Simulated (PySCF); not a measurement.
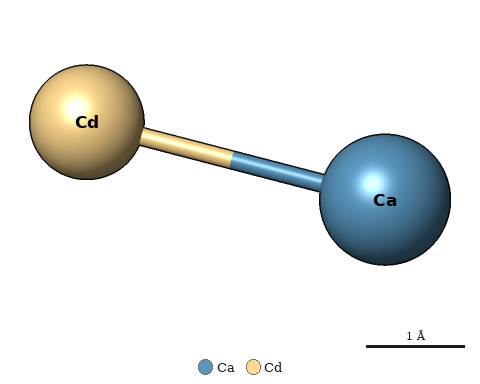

A diatomic species, drawn at its MP2/STO-3G (ROHF) bond length. State: charge +1, doublet. Singly occupied orbitals: σ↑. Program: PySCF 2.14.0; non-relativistic.

Give the equilibrium distance, the harmonic wavenumber and the dissociation energy to ground-configuration atoms with CCSD/STO-3G (ROHF); MP2/STO-3G (ROHF); PBE/STO-3G (UKS); PBE0/STO-3G (UKS); r2SCAN/STO-3G (UKS).

The species is CaCd⁺.

| level | r_e (Å) | ω_e (cm⁻¹) | D_e (eV) |
| --- | --- | --- | --- |
| CCSD/STO-3G (ROHF) | 3.163 | 182 | 2.27 |
| MP2/STO-3G (ROHF) | 3.169 | 178 | 2.40 |
| PBE/STO-3G (UKS) | 3.041 | 190 | 3.11 |
| PBE0/STO-3G (UKS) | 3.088 | 187 | 2.89 |
| r2SCAN/STO-3G (UKS) | 3.072 | 192 | 3.04 |
